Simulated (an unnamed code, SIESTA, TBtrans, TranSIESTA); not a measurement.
# Green-function transport: two Cu(111) faces with their outer planes 4.4 Å apart, part 2 of 5

Aim: how much does the transmission of two Cu(111) faces with their outer planes 4.4 Å apart hang on the level of theory, and what does each level cost? The current runs along the third cell vector; the first and last atoms are layers of the leads.

SIESTA 5.4.2, TranSIESTA 5.4.2, TBtrans 5.4.2 and the unnamed code; PBE, numerical atomic orbitals (DZP), PseudoDojo norm-conserving files converted to PSML; other levels are named step by step (the session's first sound run).

So far. Step 2 (Bulk run of the lead): SIESTA lists orbital radii in bohr. The longest on the lead's atoms, 6.29 bohr, is 3.33 Å, so two such orbitals overlap up to 6.66 Å; the nearest atoms of layers two apart are 8.54 Å apart. The projectors of the pseudopotentials let the Hamiltonian reach a little farther than the overlap.

In doubt: a PseudoDojo file used here is known to give poor structures and forces, which bears on pressures, cells, forces and phonons.

**3. Self-consistent junction, 0 V, case PBE, DZP**

This step: PBE, numerical atomic orbitals (DZP), PseudoDojo norm-conserving files converted to PSML; open system by non-equilibrium Green functions (TranSIESTA 5.4.2).

Now the junction itself. A periodic cycle gives a start, then the density is found from Green functions with open boundaries, summed on a complex contour that starts below the deepest valence shell.

The input, DEV.fdf:

```
SystemLabel DEV
NumberOfAtoms 12
NumberOfSpecies 1
%block ChemicalSpeciesLabel
  1 29 Cu
%endblock ChemicalSpeciesLabel
LatticeConstant 1.0 Ang
%block LatticeVectors
  2.573869 0.000000 0.000000
  1.286934 2.229036 0.000000
  0.000000 0.000000 27.517105
%endblock LatticeVectors
AtomicCoordinatesFormat Ang
%block AtomicCoordinatesAndAtomicSpecies
  0.000000 0.000000 1.050777 1
  1.286934 0.743012 3.152332 1
  2.573869 1.486024 5.253887 1
  0.000000 0.000000 7.355442 1
  1.286934 0.743012 9.456997 1
  2.573869 1.486024 11.558552 1
  0.000000 0.000000 15.958552 1
  1.286934 0.743012 18.060107 1
  2.573869 1.486024 20.161662 1
  0.000000 0.000000 22.263217 1
  1.286934 0.743012 24.364772 1
  2.573869 1.486024 26.466327 1
%endblock AtomicCoordinatesAndAtomicSpecies
XC.Functional GGA
XC.Authors PBE
PAO.BasisSize DZP
PAO.EnergyShift 0.01 Ry
PAO.SplitNorm 0.15
Mesh.Cutoff 300 Ry
ElectronicTemperature 300 K
Spin non-polarized
MaxSCFIterations 200
SCF.MustConverge true
SCF.DM.Tolerance 0.002
SCF.H.Tolerance 0.03 eV
TS.SCF.DM.Tolerance 0.0001
TS.SCF.H.Tolerance 2.205e-04 Ry
SCF.Mixer.Method Pulay
SCF.Mixer.Weight 0.05
SCF.Mixer.History 10
WriteMullikenPop 1
%block kgrid.MonkhorstPack
  10 0 0 0.0
  0 10 0 0.0
  0 0 2 0.0
%endblock kgrid.MonkhorstPack
%block TS.Elecs
  Left
  Right
%endblock TS.Elecs
%block TS.Elec.Left
  HS ELEC.TSHS
  DM-init bulk
  chemical-potential Left
  semi-inf-direction -A3
  electrode-position 1
  bulk true
  Eta 0.0001 eV
  Out-of-core true
  tbt.Out-of-core false
%endblock TS.Elec.Left
%block TS.Elec.Right
  HS ELEC.TSHS
  DM-init bulk
  chemical-potential Right
  semi-inf-direction +A3
  electrode-position end -1
  bulk true
  Eta 0.0001 eV
  Out-of-core true
  tbt.Out-of-core false
%endblock TS.Elec.Right
%block TS.ChemPots
  Left
  Right
%endblock TS.ChemPots
%block TS.ChemPot.Left
  mu V/2
  contour.eq
    begin
      C-Left
      T-Left
    end
%endblock TS.ChemPot.Left
%block TS.Contour.C-Left
  part circle
  from -130.0 eV + V/2 to -10 kT + V/2
  points 40
  method g-legendre
%endblock TS.Contour.C-Left
%block TS.Contour.T-Left
  part tail
  from prev to inf
  points 10
  method g-fermi
%endblock TS.Contour.T-Left
%block TS.ChemPot.Right
  mu -V/2
  contour.eq
    begin
      C-Right
      T-Right
    end
%endblock TS.ChemPot.Right
%block TS.Contour.C-Right
  part circle
  from -130.0 eV - V/2 to -10 kT - V/2
  points 40
  method g-legendre
%endblock TS.Contour.C-Right
%block TS.Contour.T-Right
  part tail
  from prev to inf
  points 10
  method g-fermi
%endblock TS.Contour.T-Right
TS.Elecs.Neglect.Principal true
TS.Contours.Eq.Pole 2.5 eV
%block TS.Contours.nEq
  neq
%endblock TS.Contours.nEq
%block TS.Contour.nEq.neq
  part line
  from -|V|/2 - 5 kT to |V|/2 + 5 kT
  delta 0.02 eV
  method mid-rule
%endblock TS.Contour.nEq.neq
Diag.ParallelOverK true
SaveElectrostaticPotential true
DM.UseSaveDM true
SolutionMethod transiesta
TS.Voltage 0 eV
TS.SCF.dQ.Converge false
TS.Contours.nEq.Eta 0.005 eV
```

Run with:

```
$ OMP_NUM_THREADS=1 mpirun -n 4 siesta DEV.fdf > dzp.scf0.out
```

What it wrote:

```text
[set-up: chosen lines alone; mixer, timer, moment and ruler lines and repeats of a warning are left out throughout]
                           *  WELCOME TO SIESTA  *
reinit: Reading from file DEV.fdf
reinit: System Label: DEV
Semicore shell(s) with  8 electrons included in the valence for Cu
# WARNING: This information might be incomplete!
siesta: System type = bulk
initatomlists: Number of atoms, orbitals, and projectors:     12   228   216
redata: Spin configuration                          = none
redata: Mesh Cutoff                                 =   300.0000 Ry
redata: Max. number of SCF Iter                     =      200
Total number of electrons:   228.000000
siesta: k-grid: Number of k-points = 116
Electrode: Left has very few k-points in the semi-infinite direction, at least 20 is recommended.
ts: Voltage                                         =    0.0000 Volts
ts: Electronic temperature                          =  300.000000 K
ts: Solution method                                 =    BTD
ts:           >> Electrodes <<
ts: >> Left
ts:   Semi-infinite direction for electrode         = negative wrt. E3
ts:   Chemical shift                                =    0.000000 eV
ts:   Electronic temperature                        =  300.000000 K
ts:   Bulk H, S in electrode region                 =    T
ts: >> Right
ts:   Semi-infinite direction for electrode         = positive wrt. E3
ts:   Chemical shift                                =    0.000000 eV
ts:   Electronic temperature                        =  300.000000 K
ts:   Bulk H, S in electrode region                 =    T
ts:            >> Residual contour <<
ts:    Number of poles                              =   16
ts:          >> Equilibrium contour <<
 Left principal cell is perfect!
 Right principal cell is perfect!
Attempting to read DM, EDM from TSDE file... Failed...
Attempting to read DM from file... Failed...
transiesta: Initialization run using siesta
InitMesh: MESH = 24 x 24 x 288 = 165888
InitMesh: Mesh cutoff (required, used) =   300.000   302.748 Ry
[...]
iscf     Eharris(eV)        E_KS(eV)     FreeEng(eV)     dDmax    Ef(eV) dHmax(eV)
   scf:    1   -61158.025895   -61660.953372   -61660.972638  2.897438  3.620985 97.866942
   scf:    2   -53454.235890   -59179.616812   -59179.651268  1.395053  6.136901911.940008
   scf:    3   -62635.485274   -61407.887058   -61407.923427  0.786027  3.307644361.204364
   scf:    4   -59446.985488   -61287.352424   -61287.381960  1.350203 -2.759541397.025243
   scf:    5   -61622.708108   -61467.083044   -61467.113639  0.110830 -2.433541342.267771
   scf:    6   -61689.634948   -61583.040313   -61583.058800  0.120794 -2.833496296.325035
   scf:    7   -61787.734079   -61691.088262   -61691.104042  0.086779 -2.956225244.934204
   scf:    8   -61935.309794   -61844.800391   -61844.814443  0.159276 -2.729883133.280920
   scf:    9   -61786.135302   -61816.948891   -61816.965385  0.013220 -2.962992165.326929
   scf:   10   -61803.168672   -61810.139370   -61810.156448  0.005582 -3.002311171.491731
   scf:   11   -61880.708973   -61848.185465   -61848.199010  0.032567 -2.769372129.372355
   scf:   12   -61894.437210   -61898.319951   -61898.329326  0.074184 -2.387769  5.837171
   scf:   13   -61883.564550   -61893.955981   -61893.967074  0.040214 -2.650296 39.323650
   scf:   14   -61887.855412   -61896.896221   -61896.904280  0.028975 -2.372637 23.122378
   scf:   15   -61890.317129   -61893.957996   -61893.965303  0.005652 -2.268468 37.895675
   scf:   16   -61895.148774   -61898.314164   -61898.323864  0.021192 -2.507923 10.547097
   scf:   17   -61896.823278   -61898.294159   -61898.302636  0.007776 -2.437291 11.086411
   scf:   18   -61898.714552   -61898.672098   -61898.680534  0.009529 -2.511745  1.427599
   scf:   19   -61898.123678   -61898.478210   -61898.486376  0.006187 -2.508534  8.196894
   scf:   20   -61898.641750   -61898.570643   -61898.579359  0.005258 -2.517363  5.984623
   scf:   21   -61898.540914   -61898.556255   -61898.564873  0.003650 -2.529684  6.399963
   scf:   22   -61898.723939   -61898.670594   -61898.679470  0.005214 -2.576339  1.968322
   scf:   23   -61898.648986   -61898.660686   -61898.669613  0.005477 -2.596056  2.591598
   scf:   24   -61898.691729   -61898.679831   -61898.688902  0.004263 -2.612114  1.146771
[... further lines left out ...]
ts-q:   113.769    56.763     0.289    56.763     0.273  0.953E-01
ts-scf:    4   -70637.918383   -70639.423675   -70639.423675  0.037509 -2.624592  2.340019
ts-q:   113.750    56.763     0.258    56.763     0.256  0.269E-01
ts-scf:    5   -70637.726696   -70638.629154   -70638.629154  0.012007 -2.624592  0.517041
ts-q:   113.753    56.763     0.231    56.763     0.236 -0.163E-01
ts-scf:    6   -70637.079761   -70637.889258   -70637.889258  0.010770 -2.624592  0.451452
ts-q:   113.754    56.763     0.236    56.763     0.238 -0.842E-02
ts-scf:    7   -70638.145488   -70638.012246   -70638.012246  0.001935 -2.624592  0.197771
ts-q:   113.765    56.763     0.272    56.763     0.260  0.599E-01
ts-scf:    8   -70640.147651   -70639.058200   -70639.058200  0.017549 -2.624592  1.562415
ts-q:   113.766    56.763     0.276    56.763     0.263  0.685E-01
ts-scf:    9   -70639.309867   -70639.179383   -70639.179383  0.001969 -2.624592  1.766009
ts-q:   113.759    56.763     0.242    56.763     0.242  0.556E-02
ts-scf:   10   -70637.300888   -70638.296895   -70638.296895  0.013539 -2.624592  0.141126
ts-q:   113.758    56.763     0.233    56.763     0.227 -0.184E-01
ts-scf:   11   -70637.512944   -70637.923755   -70637.923755  0.005538 -2.624592  0.508622
ts-q:   113.759    56.763     0.240    56.763     0.242  0.386E-02
ts-scf:   12   -70638.626049   -70638.262374   -70638.262374  0.005741 -2.624592  0.188752
ts-q:   113.758    56.763     0.238    56.763     0.237 -0.414E-02
ts-scf:   13   -70638.013844   -70638.143803   -70638.143803  0.001911 -2.624592  0.067123
ts-q:   113.758    56.763     0.238    56.763     0.238 -0.234E-02
ts-scf:   14   -70638.202111   -70638.171765   -70638.171765  0.000421 -2.624592  0.021354
ts-q:   113.758    56.763     0.238    56.763     0.238 -0.253E-02
ts-scf:   15   -70638.166272   -70638.169148   -70638.169148  0.000099 -2.624592  0.001708
SCF Convergence by DM+H criterion
max |DM_out - DM_in|         :     0.0000986496
max |H_out - H_in|      (eV) :     0.0017082337
     Q(TS) - Q(dev)          :    -0.0025337997
SCF cycle converged after 15 iterations
[...]
siesta: E_KS(eV) =           -61898.6325
[...]
Max    0.182904    constrained
[...]
Max    0.182904    constrained
[...]
transiesta: Charge distribution, target =    228.00000
Total charge                  [Q]  :    227.99747
Device                        [D]  :    113.75796
Left                          [E1] :    56.76342
Left                 / device [C1] :     0.23806
Right                         [E2] :    56.76342
Right                / device [C2] :     0.23803
Other                         [O]  :      0.23658
Excess charge                [dQ]  : -2.53380E-03
[...]
siesta: Final energy (eV):
siesta:  Band Struct. =   -8732.094061
siesta:       Kinetic =   28389.046092
siesta:       Hartree =   32037.213177
siesta:         Edftu =       0.000000
siesta:       Eso     =       0.000000
siesta:    Ext. field =       0.000000
siesta:         Exch. =   -7227.682331
siesta:         Corr. =    -382.613330
siesta:     Bulk bias =       0.000000
siesta:   Exch.-corr. =   -7610.295661
siesta:  Ion-electron =  -93326.444073
siesta:       Ion-ion =  -21388.152044
siesta:       Ekinion =       0.000000
siesta: D3 dispersion =       0.000000
siesta:         Total =  -61898.632509
ts:         E-dN  =       0.000000
ts:     Band Stru =   -4355.484103
ts:       Kinetic =   14201.506280
ts:      Ion-elec =  -87878.440900
ts:         Total =  -70638.169148
siesta:         Fermi =      -2.624592
siesta: Atomic forces (eV/Ang):
siesta:      1    0.000000    0.000000    0.006575
siesta:      2   -0.000000   -0.000005    0.019113
siesta:      3   -0.000052   -0.000026    0.162573
siesta:      4    0.000037    0.000022    0.182832
siesta:      5   -0.000006   -0.000005    0.037978
siesta:      6   -0.000060   -0.000033   -0.021999
siesta:      7    0.000058    0.000033    0.021860
siesta:      8    0.000008    0.000005   -0.037998
siesta:      9   -0.000044   -0.000021   -0.182904
siesta:     10    0.000046    0.000026   -0.162609
siesta:     11    0.000018    0.000006   -0.018948
siesta:     12   -0.000011   -0.000000   -0.006459
siesta: ----------------------------------------
siesta:    Tot   -0.000005    0.000002    0.000011
[...]
WARNING: BASIS_ENTHALPY and BASIS_HARRIS_ENTHALPY files are deprecated. They will be removed in future releases.
[...]
Mulliken Atomic Populations:
Atom #   charge [q] valence [e]  Species
     1    -0.000000   19.000000  Cu
     2     0.000029   18.999971  Cu
     3    -0.000770   19.000770  Cu
     4    -0.004722   19.004722  Cu
     5    -0.052229   19.052229  Cu
     6     0.058950   18.941050  Cu
     7     0.058954   18.941046  Cu
     8    -0.052222   19.052222  Cu
     9    -0.004734   19.004734  Cu
    10    -0.000752   19.000752  Cu
    11     0.000030   18.999970  Cu
    12    -0.000000   19.000000  Cu
--------------------
 Total     0.002534
[...]
Job completed
Job completed
```

This step gave:

| Quantity | Value |
| --- | --- |
| orbitals | 228 |
| excess charge of the open region | -0.00253 e |

The potential energy less E_F, planar mean oscillates, so the rows of the table below give means over windows of 2.1 Å about each position, cut where the curve ends. Its maxima inside the range that stand out by 2 % of the span (Å: eV): 2.1: 0.0996, 4.2: 0.0806, 6.3: 0.0706, 8.4: 0.114, 10.5: -0.0411, 13.8: 4.71, 17.0: -0.0418, 19.1: 0.113, 21.2: 0.0695, 23.3: 0.0795, 25.4: 0.0990. Its minima: 1.1: -25.2, 3.2: -25.3, 5.3: -25.3, 7.4: -25.2, 9.5: -25.3, 11.6: -25.4, 16.0: -25.4, 18.1: -25.3, 20.2: -25.2, 22.3: -25.3, 24.4: -25.3, 26.5: -25.2.

Electrostatic, planar mean. The potential energy less E_F, planar mean by z; means over each step:

```tsv
z (Å)	potential energy less E_F, planar mean (eV)
1.05	-9.75
3.15	-9.76
5.25	-9.78
7.35	-9.74
9.45	-9.83
11.55	-9.68
13.65	4.08
15.75	-9.37
17.85	-9.84
19.95	-9.73
22.05	-9.78
24.15	-9.76
26.25	-9.75
```

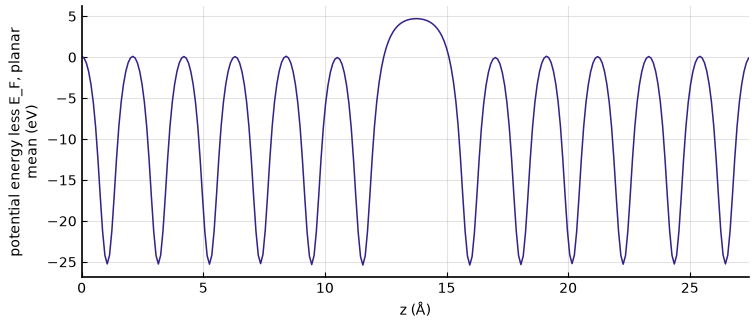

Potential energy less E_F, planar mean, plotted against z.

The open region is not held to a fixed charge; it ends 0.0025 electron under neutrality, which is small.

**4. Transmission at zero bias, case PBE, DZP**

This step: PBE, numerical atomic orbitals (DZP), PseudoDojo norm-conserving files converted to PSML; open system by non-equilibrium Green functions (TBtrans 5.4.2).

T(E) comes from the Green function of the saved Hamiltonian with both leads attached, energy by energy.

The input, TBT.fdf:

```
TS.Voltage 0 eV
%block TBT.k
  20 0 0 0.0
  0 20 0 0.0
  0 0 1 0.0
%endblock TBT.k
%block TBT.Contour.line
  from -1.02 eV to 1.02 eV
  delta 0.04 eV
  method mid-rule
%endblock TBT.Contour.line
TBT.T.Bulk true
TBT.DOS.Gf true
TBT.T.Eig 0
TBT.Elecs.Eta 0.0001 eV
%include DEV.fdf
```

Run with:

```
$ OMP_NUM_THREADS=1 mpirun -n 4 tbtrans TBT.fdf > dzp.tbt0.out
```

What it wrote:

```text
[set-up: chosen lines alone; mixer, timer, moment and ruler lines and repeats of a warning are left out throughout]
                           *  WELCOME TO TBtrans  *
reinit: Reading from file TBT.fdf
reinit: System Label: DEV
tbt: Number of transport k-points = 202
tbt: Electronic temperature (reference)             =  300.0000 K
tbt: No applied bias
tbt:           >> Electrodes <<
tbt: >> Left
tbt:   Chemical shift                               =    0.000000 eV
tbt:   Electronic temperature                       =  300.000000 K
tbt:   Electrode self-energy imaginary Eta          =  0.1000E-03 eV
tbt: >> Right
tbt:   Chemical shift                               =    0.000000 eV
tbt:   Electronic temperature                       =  300.000000 K
tbt:   Electrode self-energy imaginary Eta          =  0.1000E-03 eV
ts:              >> TBtrans contour <<
 Left principal cell is perfect!
 Right principal cell is perfect!
Region (6): [A]-device
  [ 4 -- 9 ]
  [ 1 -- 3 ]
  [ 4 -- 6 ]
  [ 10 -- 12 ]
  [ 7 -- 9 ]
Region (3): [TRI] device region
tbt: Estimated file size of DEV.TBT.nc: 9.089 MB
[...]
Currents (ensure entire Fermi function window):
Left -> Right, V [V] / I [A]:  0.00000     V /  0.00000     A
Left -> Right, V [V] / P [W]:  0.00000     V /  0.00000     W
```

This step gave:

```yaml
transmission_at_the_fermi_level: 0.1114
open_channels_of_the_lead: 0.8022
conductance: 0.1126 G₀
conductance_per_area: 1.52e14 S/m²
```

One spin. Transmission against energy, zero at the Fermi level:

```tsv
energy (eV)	transmission
-1.000	0.0712
-0.920	0.0743
-0.800	0.0807
-0.720	0.0854
-0.600	0.0924
-0.520	0.0862
-0.400	0.0939
-0.320	0.0997
-0.200	0.109
-0.120	0.117
-0.080	0.119
0.000	0.111
0.080	0.118
0.120	0.117
0.200	0.112
0.320	0.122
0.400	0.130
0.480	0.137
0.560	0.143
0.600	0.141
0.720	0.128
0.800	0.135
0.880	0.139
1.000	0.138
```

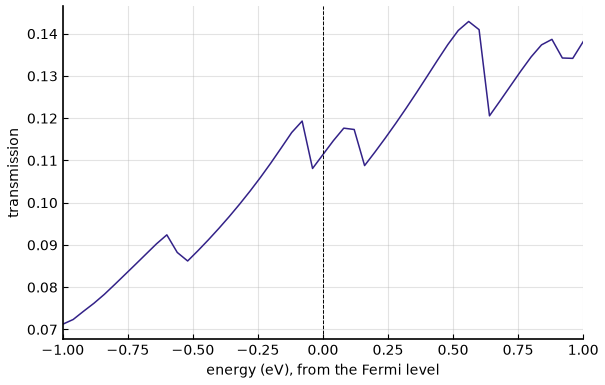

Transmission, plotted against energy.

At the mean Fermi level; k in fractions of b1, b2. Transmission by k, the first 40 of 202 rows:

```tsv
k1	k2	weight	t
-0.45	-1.98e-17	0.005	0.01493
-0.4	3.68e-18	0.005	0.04346
-0.35	-1.00e-17	0.005	0.07038
-0.3	-6.07e-18	0.005	0.1087
-0.25	-3.05e-18	0.005	0.1708
-0.2	1.84e-18	0.005	0.2803
-0.15	-3.04e-18	0.005	0.4934
-0.1	9.21e-19	0.005	0.9555
-0.05	4.61e-19	0.005	3.11e-9
0	0	0.0025	2.95e-9
0.5	6.10e-18	0.0025	0.01108
-0.45	0.05	0.005	0.01094
-0.4	0.05	0.005	0.02758
-0.35	0.05	0.005	0.05448
-0.3	0.05	0.005	0.08487
-0.25	0.05	0.005	0.1308
-0.2	0.05	0.005	0.2078
-0.15	0.05	0.005	0.346
-0.1	0.05	0.005	0.6168
-0.05	0.05	0.005	2.08e-7
0	0.05	0.005	3.11e-9
0.05	0.05	0.005	3.11e-9
0.1	0.05	0.005	2.08e-7
0.15	0.05	0.005	0.6168
0.2	0.05	0.005	0.346
0.25	0.05	0.005	0.2078
0.3	0.05	0.005	0.1308
0.35	0.05	0.005	0.08487
0.4	0.05	0.005	0.05449
0.45	0.05	0.005	0.02757
0.5	0.05	0.005	0.01093
-0.45	0.1	0.005	7.23e-4
-0.4	0.1	0.005	0.0107
-0.35	0.1	0.005	0.03544
-0.3	0.1	0.005	0.06319
-0.25	0.1	0.005	0.09591
-0.2	0.1	0.005	0.1466
-0.15	0.1	0.005	0.2307
-0.1	0.1	0.005	0.3738
-0.05	0.1	0.005	0.6168
```

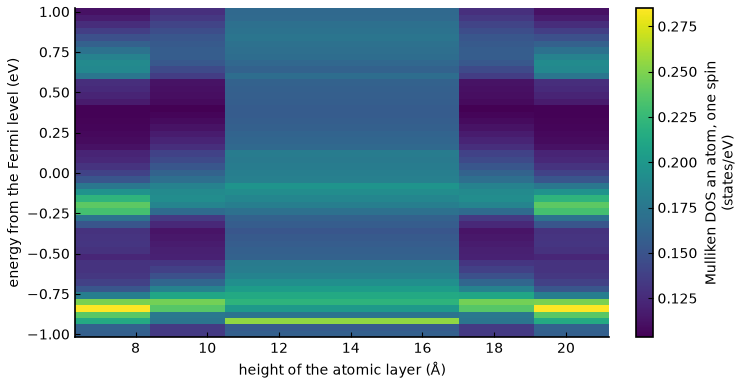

Mulliken DOS an atom, one spin over height of the atomic layer and energy from the Fermi level.

One spin. Open channels of the lead against energy, zero at the Fermi level:

```tsv
energy (eV)	open channels of the lead
-1.000	0.617
-0.800	0.682
-0.600	0.712
-0.400	0.727
-0.200	0.802
0.000	0.802
0.200	0.787
0.400	0.787
0.600	0.877
0.800	0.847
1.000	0.832
```

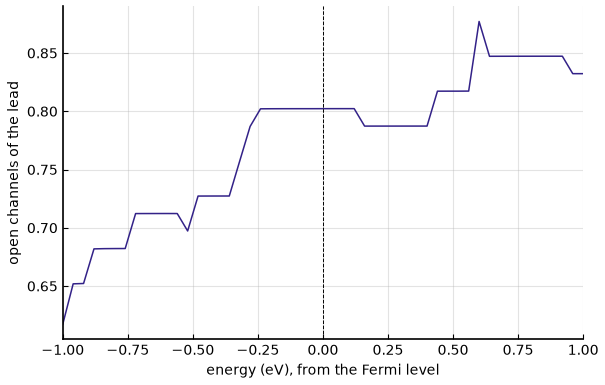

Open channels of the lead, plotted against energy.

One spin; device region. Table of density of states, device by energy, zero at the Fermi level; read off at these points:

```tsv
energy (eV)	density of states, device (states/eV)
-1.000	0.902
-0.920	1.29
-0.880	1.17
-0.840	1.51
-0.760	1.21
-0.640	0.929
-0.520	0.805
-0.400	0.799
-0.280	0.931
-0.200	1.21
-0.160	1.20
-0.040	1.00
0.000	0.959
0.040	0.921
0.160	0.805
0.280	0.754
0.400	0.727
0.520	0.789
0.640	0.984
0.680	1.01
0.760	0.994
0.880	0.907
1.000	0.808
```

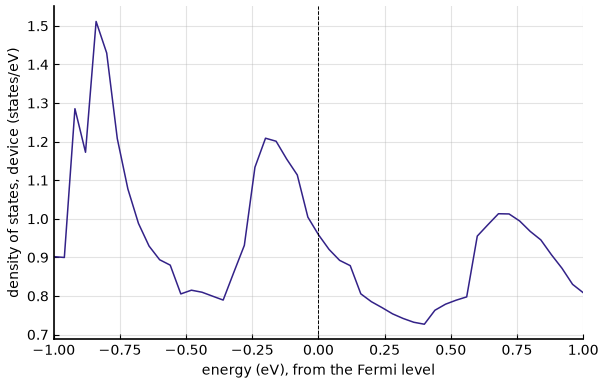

Density of states, device against energy.

The conductance is 0.113 G0. By hand: With G0 = 2e²/h = 77.48 µS, G = 0.113 × 77.48 µS = 8.72 µS, a resistance of 115 kΩ a cell. Per area that is a resistance of 0.00658 Ω µm², or 5.65 fΩ m² once the contact resistance of the lead's 0.8022 channels (thermal mean) is taken off.

(Continued in part 3 of 5.)

[Logs are printed without paths, hosts, clocks, repeated set-up lines and the standing remarks that a program may print on its own settings, such as how far it seeks lower states.]

[Hosts, paths, dates, database ids (printed as entryN), source tags and the programs' standing remarks are cut or masked in the printed files.]

[The hand estimate by Mott's formula is printed only where it lies within 25 % of the full integral.]
